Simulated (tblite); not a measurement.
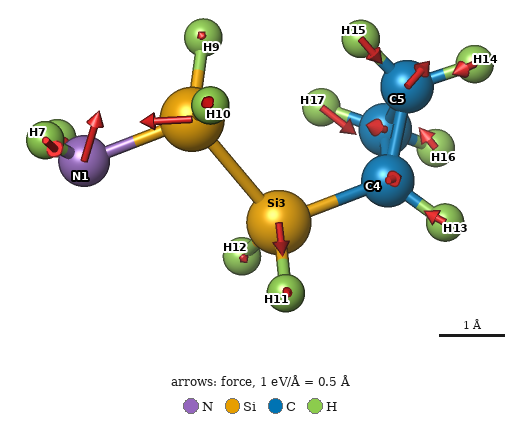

Starting geometry of C$_{3}$H$_{11}$NSi$_{2}$ with the computed forces as red arrows. A ball-and-stick model, seen from a free direction.

Level of theory: GFN2-xTB geometry optimisation, gas phase (tblite 0.8.0). 

### What follows when this structure is relaxed?

It isn't relaxed: the largest force vector, on the N atom, is 1.76 eV/Å. The final displacements have little in common with the starting forces (cosine between the two patterns 0.25). After 115 geometry steps the energy has fallen by 0.615 eV. The atom that moves furthest after the best rigid fit is an H atom (0.94 Å). By element the largest moves are H 0.94 Å, C 0.29 Å, Si 0.23 Å, N 0.23 Å. Among the contacts that change: N–Si 1.816 → 1.726 Å, Si–Si 2.232 → 2.306 Å, C–H 1.120 → 1.080 Å, H–N 1.045 → 1.007 Å. Bond angles that change, for instance: Si–C–C 111.0° → 120.6°, Si–N–H 109.3° → 118.8°, Si–N–H 111.0° → 119.3°. Among other motions, torsion angles change about N–Si by about 40°, C–Si by about 30°.

Time and hardware: the GFN2-xTB geometry optimisation behind this (17 atoms in its input) took 0.64 s of wall time on one thread of Arm Neoverse V2, with a peak memory of 0.18 GiB. The host was shared, so the time is rough.
